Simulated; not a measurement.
# States layer by layer in CO/Ru(0001)

The density of states of CO/Ru(0001), projected onto the atoms of each layer (PBE, 7 × 7 k-points in the plane). Symbols along the top name the layers, the dashed line is the Fermi level. The brightest or darkest 1 % of values share one colour.

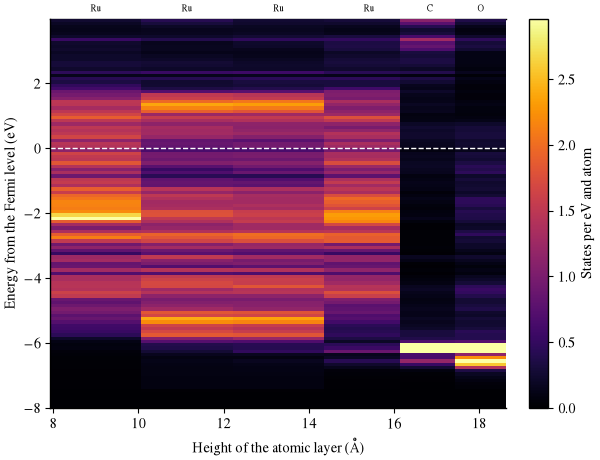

The filled O states in this window gather around −6.4 eV: 63 % of them lie within 0.75 eV of it. Within 1 eV of the Fermi level the Ru layer at 9.0 Å has the most states, 1.43 per eV and atom, and the C layer at 16.8 Å (one atom a cell, where full layers have four) the fewest, 0.16. There is one CO to 25.3 Å² of surface. CO sits on the upper face alone, at bridge sites; whether it would rather sit elsewhere isn't told here. The lower face is bare.

Values given without a source come from calculations.

Measured cost: 15 min on 4 threads of Arm Neoverse V1, shared host (relaxation of atoms and DOS, PBE, Ru16CO, 18 atoms, k-mesh 7×7×1, cutoff 420 eV).
